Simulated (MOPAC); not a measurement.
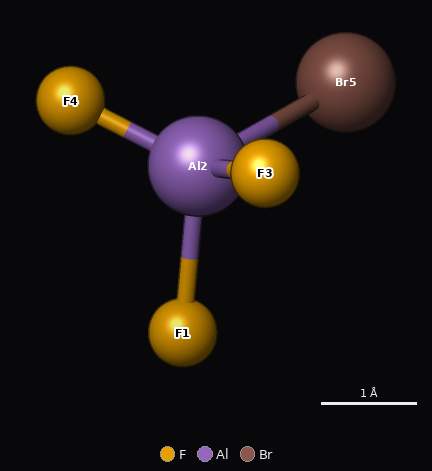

Fig. 1: The input geometry (ball-and-stick view, seen at a tilt; atoms are numbered from 1 in the order of the input). Sticks mark near contacts. Bond lengths as drawn: Al–Br 2.30 Å and Al–F 1.51 to 1.83 Å.

# Geometry relaxation, with input and output: AlBrF₃ (charge −1)

AlBrF₃, charge −1, SMILES [F][Al-]([F])([F])[Br], computed with PM6, closed shell, COSMO solvent dmso (MOPAC 23.2.5).

The atoms were displaced at random from an optimised geometry.

**Input (mol.mop)**
```
PM6 GNORM=0.01 SINGLET EPS=46.8 GRADIENTS CYCLES=300 CHARGE=-1 AUX(PRECISION=6) THREADS=1
AlBrF3

F     0.000000  0    0.000000  0    0.000000  0   0   0   0
Al    1.832502  1    0.000000  0    0.000000  0   1   0   0
F     1.675236  1  104.203890  1    0.000000  0   2   1   0
F     1.508811  1  115.079430  1  121.162210  1   2   3   1
Br    2.303077  1  113.978480  1 -125.092160  1   2   4   3
```

Launched with:
```bash
mopac mol.mop
```

**The program's output**
```
MOPAC v23.2.5
PM6 CALCULATION RESULTS

 *  PM6        - The PM6 Hamiltonian to be used
 *  SINGLET    - SPIN STATE DEFINED AS A SINGLET
 *
 *
 *
 *                 CHARGE ON SYSTEM = -1
 *
 *
 *
 *  EPS=46.8   - USE COSMO IMPLICIT SOLVATION MODEL
 *  THREADS=1  - MULTI-THREADING NOT USED
 *  CYCLES=    - DO A MAXIMUM OF 300 STEPS
 *  GNORM      - EXIT WHEN GRADIENT NORM DROPS BELOW 0.010
 *  AUX        - OUTPUT AUXILIARY INFORMATION
 *  GRADIENTS  - ALL GRADIENTS TO BE PRINTED
PM6 GNORM=0.01 SINGLET EPS=46.8 GRADIENTS CYCLES=300 CHARGE=-1 AUX(PRECISION=6) THREADS=1
 AlBrF3

  ATOM    CHEMICAL      BOND LENGTH      BOND ANGLE     TWIST ANGLE
 NUMBER    SYMBOL       (ANGSTROMS)      (DEGREES)       (DEGREES)
   (I)                     NA:I           NB:NA:I       NC:NB:NA:I       NA    NB    NC
     1       F          0.00000000       0.0000000       0.0000000        0     0     0
     2      Al          1.83250200  *    0.0000000       0.0000000        1     0     0
     3       F          1.67523600  *  104.2038900  *    0.0000000        2     1     0
     4       F          1.50881100  *  115.0794300  *  121.1622100  *     2     3     1
     5      Br          2.30307700  *  113.9784800  * -125.0921600  *     2     4     3

          CARTESIAN COORDINATES

    NO.       ATOM           X           Y           Z

     1         F          0.0000      0.0000      0.0000
     2        Al          1.8325      0.0000      0.0000
     3         F          2.2436      1.6240      0.0000
     4         F          2.3611     -0.7935     -1.1694
     5        Br          2.4068     -0.8664      2.0552

           Empirical Formula: F3 Al Br  =     5 atoms

      MOLECULAR POINT GROUP   :   C1

 SINGLET STATE CALCULATION

      RHF CALCULATION, NO. OF DOUBLY OCCUPIED LEVELS = 16

          Geometry optimization using EF

          DIAGONAL MATRIX USED AS START HESSIAN
```

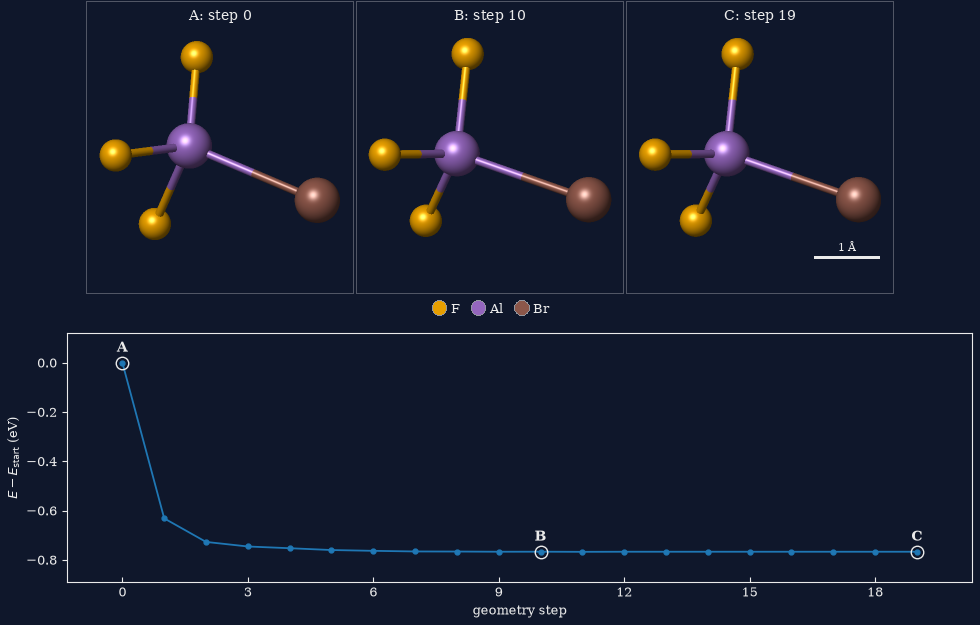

Fig. 2: Frames of the relaxation (ball-and-stick view, seen at a tilt) above the curves, on which the letters mark them (steps are counted from 0).

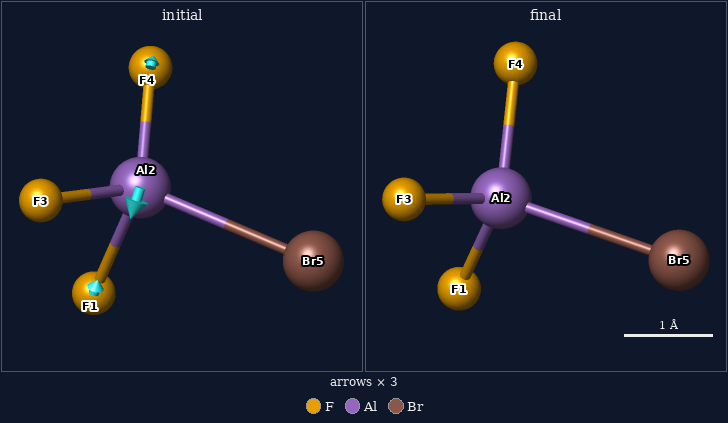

Fig. 3: Before (left) and after (right) the relaxation, at one scale (ball-and-stick view, seen at a tilt). The teal arrows give the displacements, magnified 3 times. The atom that moves furthest after the best rigid fit is Al2 (0.13 Å). By element the largest moves are Al 0.13 Å, F 0.06 Å, Br 0.02 Å. Distances before and after: F1–Al2 1.833 → 1.668 Å, Al2–F4 1.509 → 1.668 Å, Al2–Br5 2.303 → 2.317 Å, Al2–F3 1.675 → 1.668 Å. Among the angles that change: F1–Al2–F3 104.2° → 110.2°, F4–Al2–Br5 114.0° → 109.0°, F3–Al2–F4 115.1° → 110.1°. After 19 geometry steps the energy has fallen by 0.767 eV. (Atoms are counted from 1 in the order of the input.)

```
 CYCLE:     1 TIME:   0.008 TIME LEFT:  2.00D  GRAD.:   172.291 HEAT: -431.7607
 CYCLE:     2 TIME:   0.004 TIME LEFT:  2.00D  GRAD.:    52.158 HEAT: -446.3229
 CYCLE:     3 TIME:   0.004 TIME LEFT:  2.00D  GRAD.:    20.250 HEAT: -448.5253
 CYCLE:     4 TIME:   0.004 TIME LEFT:  2.00D  GRAD.:     9.751 HEAT: -448.9530
 CYCLE:     5 TIME:   0.004 TIME LEFT:  2.00D  GRAD.:     6.819 HEAT: -449.1141
 CYCLE:     6 TIME:   0.004 TIME LEFT:  2.00D  GRAD.:     5.825 HEAT: -449.2839
 CYCLE:     7 TIME:   0.004 TIME LEFT:  2.00D  GRAD.:     4.677 HEAT: -449.3590
 CYCLE:     8 TIME:   0.004 TIME LEFT:  2.00D  GRAD.:     2.694 HEAT: -449.4183
 CYCLE:     9 TIME:   0.004 TIME LEFT:  2.00D  GRAD.:     1.692 HEAT: -449.4254
 CYCLE:    10 TIME:   0.004 TIME LEFT:  2.00D  GRAD.:     1.070 HEAT: -449.4433
 CYCLE:    11 TIME:   0.008 TIME LEFT:  2.00D  GRAD.:     0.826 HEAT: -449.4405
 CYCLE:    12 TIME:   0.004 TIME LEFT:  2.00D  GRAD.:     0.420 HEAT: -449.4524
 CYCLE:    13 TIME:   0.004 TIME LEFT:  2.00D  GRAD.:     0.239 HEAT: -449.4438
 CYCLE:    14 TIME:   0.008 TIME LEFT:  2.00D  GRAD.:     0.179 HEAT: -449.4432
 CYCLE:    15 TIME:   0.004 TIME LEFT:  2.00D  GRAD.:     0.083 HEAT: -449.4436
 CYCLE:    16 TIME:   0.004 TIME LEFT:  2.00D  GRAD.:     0.040 HEAT: -449.4436
 CYCLE:    17 TIME:   0.004 TIME LEFT:  2.00D  GRAD.:     0.023 HEAT: -449.4436
 CYCLE:    18 TIME:   0.004 TIME LEFT:  2.00D  GRAD.:     0.013 HEAT: -449.4437
 CYCLE:    19 TIME:   0.004 TIME LEFT:  2.00D  GRAD.:     0.011 HEAT: -449.4436
 CYCLE:    20 TIME:   0.004 TIME LEFT:  2.00D  GRAD.:     0.009 HEAT: -449.4436

     GRADIENT =  0.00934 IS LESS THAN CUTOFF =  0.01000

 -------------------------------------------------------------------------------
 PM6 GNORM=0.01 SINGLET EPS=46.8 GRADIENTS CYCLES=300 CHARGE=-1 AUX(PRECISION=6) THREADS=1
 AlBrF3

     GEOMETRY OPTIMISED USING EIGENVECTOR FOLLOWING (EF).
     SCF FIELD WAS ACHIEVED

                              PM6 CALCULATION

          FINAL HEAT OF FORMATION =       -449.44356 KCAL/MOL =   -1880.47186 KJ/MOL
          VAN DER WAALS AREA      =        118.88 SQUARE ANGSTROMS

          DIELECTRIC ENERGY       =         -2.35239 EV
          COSMO AREA              =        118.88 SQUARE ANGSTROMS
          COSMO VOLUME            =        107.51 CUBIC ANGSTROMS

          GRADIENT NORM           =          0.00934          =       0.00418 PER ATOM
          IONIZATION POTENTIAL    =         10.888801 EV
          HOMO LUMO ENERGIES (EV) =        -10.889  1.657
          NO. OF FILLED LEVELS    =         16
          MOLECULAR WEIGHT        =        163.8807         POINT GROUP:  C3v

          MOLECULAR DIMENSIONS (Angstroms)

            Atom       Atom       Distance
           Br     5    F     4     3.26569
            F     3    F     1     2.73600
            F     4    F     1     2.07028

          SCF CALCULATIONS        =         23

          WALL-CLOCK TIME         =      0.098 SECONDS
          COMPUTATION TIME        =      0.077 SECONDS

       FINAL  POINT  AND  DERIVATIVES

   PARAMETER     ATOM    TYPE            VALUE        GRADIENT
      1          2 Al    BOND            1.668258      0.003056  KCAL/ANGSTROM
      2          3  F    BOND            1.668330     -0.001983  KCAL/ANGSTROM
      3          3  F    ANGLE         110.169447      0.003593  KCAL/RADIAN
      4          4  F    BOND            1.668346      0.004716  KCAL/ANGSTROM
      5          4  F    ANGLE         110.104985     -0.003145  KCAL/RADIAN
      6          4  F    DIHEDRAL      121.604933     -0.003978  KCAL/RADIAN
      7          5 Br    BOND            2.316993     -0.002676  KCAL/ANGSTROM
      8          5 Br    ANGLE         108.967883      0.002259  KCAL/RADIAN
      9          5 Br    DIHEDRAL     -119.205241     -0.000924  KCAL/RADIAN

  ATOM    CHEMICAL      BOND LENGTH      BOND ANGLE     TWIST ANGLE
 NUMBER    SYMBOL       (ANGSTROMS)      (DEGREES)       (DEGREES)
   (I)                     NA:I           NB:NA:I       NC:NB:NA:I       NA    NB    NC
     1       F          0.00000000       0.0000000       0.0000000        0     0     0
     2      Al          1.66825764  *    0.0000000       0.0000000        1     0     0
     3       F          1.66833032  *  110.1694473  *    0.0000000        2     1     0
     4       F          1.66834575  *  110.1049846  *  121.6049335  *     2     3     1
     5      Br          2.31699339  *  108.9678832  * -119.2052409  *     2     4     3

                             CARTESIAN COORDINATES

   1    F        0.000000000     0.000000000     0.000000000
   2   Al        1.668257636     0.000000000     0.000000000
   3    F        2.243494099     1.566023329     0.000000000
   4    F        2.241210134    -0.821403081    -1.334316285
   5   Br        2.411711999    -1.066906162     1.917666612

           Empirical Formula: F3 Al Br  =     5 atoms

      MOLECULAR POINT GROUP   :   C3v

                  EIGENVALUES
 -38.55589 -38.55377 -37.64206 -27.93607 -16.37078 -15.19378 -15.19247 -15.15180
 -14.49182 -14.49058 -14.05873 -13.69647 -13.69549 -12.21809 -10.89631 -10.88880
   1.65737   3.71503   4.49636   4.50009  91.66421  91.66557  92.91025  93.35817
  93.35854 116.48323 116.66663 116.66669 117.59065 117.59133

              NET ATOMIC CHARGES AND DIPOLE CONTRIBUTIONS

  ATOM NO.   TYPE          CHARGE      No. of ELECS.   s-Pop       p-Pop       d-Pop
    1          F          -0.500412        7.5004     1.96712     5.53329
    2         Al           0.965589        2.0344     0.71387     1.24042     0.08012
    3          F          -0.500581        7.5006     1.96713     5.53345
    4          F          -0.500600        7.5006     1.96714     5.53346
    5         Br          -0.463995        7.4640     1.98825     5.47276     0.00298
 DIPOLE           X         Y         Z       TOTAL
 POINT-CHG.     1.044    -1.496     2.683     3.244
 HYBRID         0.055    -0.078     0.140     0.170
 SUM            1.099    -1.575     2.823     3.414

          ATOMIC ORBITAL ELECTRON POPULATIONS

     Atom    s        px        py        pz      x^2-y^2     xz        z^2       yz        xy
    1  F   1.96712   1.58780   1.97317   1.97232
    2 Al   0.71387   0.41421   0.41368   0.41253   0.01904   0.01386   0.01672   0.01586   0.01464
    3  F   1.96713   1.92707   1.63405   1.97233
    4  F   1.96714   1.92754   1.87887   1.72705
    5 Br   1.98825   1.93056   1.88028   1.66192   0.00022   0.00063   0.00088   0.00103   0.00022

 *                    *
 * JOB ENDED NORMALLY *
 *                    *

 TOTAL JOB TIME:             0.10 SECONDS

 == MOPAC DONE ==
```

**Trajectory as extended XYZ (Å, eV, eV/Å), 20 frames, from step=0 to step=19**
```
5
Properties=species:S:1:pos:R:3 step=0 energy=-18.72292
F     0.0000    0.0000    0.0000
Al    1.8325    0.0000    0.0000
F     2.2436    1.6240    0.0000
F     2.3611   -0.7935   -1.1694
Br    2.4068   -0.8664    2.0552
5
Properties=species:S:1:pos:R:3 step=1 energy=-19.35440
F     0.0000    0.0000    0.0000
Al    1.7613    0.0000    0.0000
F     2.1749    1.6199    0.0000
F     2.3464   -0.8809   -1.2868
Br    2.3018   -0.8686    2.0692
5
Properties=species:S:1:pos:R:3 step=2 energy=-19.44990
F     0.0000    0.0000    0.0000
Al    1.7000    0.0000    0.0000
F     2.1254    1.6097    0.0000
F     2.2552   -0.8692   -1.3162
Br    2.3020   -0.9147    2.0310
5
Properties=species:S:1:pos:R:3 step=3 energy=-19.46844
F     0.0000    0.0000    0.0000
Al    1.6684    0.0000    0.0000
F     2.1124    1.6067    0.0000
F     2.1910   -0.8462   -1.3391
Br    2.3574   -0.9654    1.9817
5
Properties=species:S:1:pos:R:3 step=4 energy=-19.47543
F     0.0000    0.0000    0.0000
Al    1.6696    0.0000    0.0000
F     2.1264    1.6052    0.0000
F     2.1836   -0.8321   -1.3464
Br    2.3990   -0.9916    1.9556
5
Properties=species:S:1:pos:R:3 step=5 energy=-19.48280
F     0.0000    0.0000    0.0000
Al    1.6721    0.0000    0.0000
F     2.1643    1.5973    0.0000
F     2.1853   -0.8046   -1.3605
Br    2.4667   -1.0516    1.9000
5
Properties=species:S:1:pos:R:3 step=6 energy=-19.48605
F     0.0000    0.0000    0.0000
Al    1.6725    0.0000    0.0000
F     2.1863    1.5901    0.0000
F     2.2017   -0.7962   -1.3623
Br    2.4740   -1.0773    1.8824
5
Properties=species:S:1:pos:R:3 step=7 energy=-19.48862
F     0.0000    0.0000    0.0000
Al    1.6691    0.0000    0.0000
F     2.2305    1.5714    0.0000
F     2.2464   -0.7918   -1.3547
Br    2.4494   -1.1112    1.8703
5
Properties=species:S:1:pos:R:3 step=8 energy=-19.48893
F     0.0000    0.0000    0.0000
Al    1.6694    0.0000    0.0000
F     2.2227    1.5743    0.0000
F     2.2424   -0.7992   -1.3502
Br    2.4344   -1.0959    1.8863
5
Properties=species:S:1:pos:R:3 step=9 energy=-19.48971
F     0.0000    0.0000    0.0000
Al    1.6688    0.0000    0.0000
F     2.2238    1.5735    0.0000
F     2.2463   -0.8108   -1.3393
Br    2.4077   -1.0755    1.9103
5
Properties=species:S:1:pos:R:3 step=10 energy=-19.48958
F     0.0000    0.0000    0.0000
Al    1.6686    0.0000    0.0000
F     2.2286    1.5717    0.0000
F     2.2465   -0.8140   -1.3365
Br    2.4063   -1.0709    1.9148
5
Properties=species:S:1:pos:R:3 step=11 energy=-19.49010
F     0.0000    0.0000    0.0000
Al    1.6682    0.0000    0.0000
F     2.2392    1.5679    0.0000
F     2.2425   -0.8189   -1.3346
Br    2.4129   -1.0659    1.9181
5
Properties=species:S:1:pos:R:3 step=12 energy=-19.48973
F     0.0000    0.0000    0.0000
Al    1.6682    0.0000    0.0000
F     2.2411    1.5671    0.0000
F     2.2420   -0.8190   -1.3352
Br    2.4144   -1.0672    1.9168
5
Properties=species:S:1:pos:R:3 step=13 energy=-19.48970
F     0.0000    0.0000    0.0000
Al    1.6682    0.0000    0.0000
F     2.2438    1.5659    0.0000
F     2.2424   -0.8206   -1.3345
Br    2.4124   -1.0669    1.9176
5
Properties=species:S:1:pos:R:3 step=14 energy=-19.48972
F     0.0000    0.0000    0.0000
Al    1.6682    0.0000    0.0000
F     2.2434    1.5660    0.0000
F     2.2419   -0.8209   -1.3344
Br    2.4119   -1.0664    1.9180
5
Properties=species:S:1:pos:R:3 step=15 energy=-19.48972
F     0.0000    0.0000    0.0000
Al    1.6683    0.0000    0.0000
F     2.2432    1.5662    0.0000
F     2.2414   -0.8212   -1.3343
Br    2.4115   -1.0665    1.9180
5
Properties=species:S:1:pos:R:3 step=16 energy=-19.48972
F     0.0000    0.0000    0.0000
Al    1.6683    0.0000    0.0000
F     2.2435    1.5661    0.0000
F     2.2414   -0.8213   -1.3343
Br    2.4115   -1.0666    1.9179
5
Properties=species:S:1:pos:R:3 step=17 energy=-19.48972
F     0.0000    0.0000    0.0000
Al    1.6682    0.0000    0.0000
F     2.2436    1.5660    0.0000
F     2.2413   -0.8213   -1.3343
Br    2.4117   -1.0668    1.9177
5
Properties=species:S:1:pos:R:3 step=18 energy=-19.48972
F     0.0000    0.0000    0.0000
Al    1.6683    0.0000    0.0000
F     2.2435    1.5660    0.0000
F     2.2412   -0.8213   -1.3344
Br    2.4117   -1.0669    1.9176
5
Properties=species:S:1:pos:R:3 step=19 energy=-19.48972
F     0.0000    0.0000    0.0000
Al    1.6683    0.0000    0.0000
F     2.2435    1.5660    0.0000
F     2.2412   -0.8214   -1.3343
Br    2.4117   -1.0669    1.9177
```

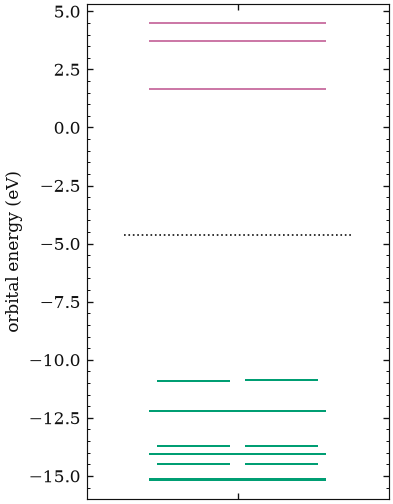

Fig. 4: Orbital energies near the frontier; the dotted line parts filled from empty levels, and levels within 0.02 eV of each other stand side by side. Highest filled −10.89 eV, lowest empty 1.66 eV, 12.55 eV apart.

**Results in brief**

| quantity | value |
| --- | --- |
| outcome | converged |
| heat of formation | −449.44 kcal/mol |
| basis functions | 30 |
| HOMO | −10.89 eV |
| LUMO | 1.66 eV |
| hardware | 1 thread of AMD EPYC (Zen 4), 64 GiB of memory available, shared host |
| peak memory | 0.11 GiB |

**Notes**

MOPAC's energies along a path are heats of formation.
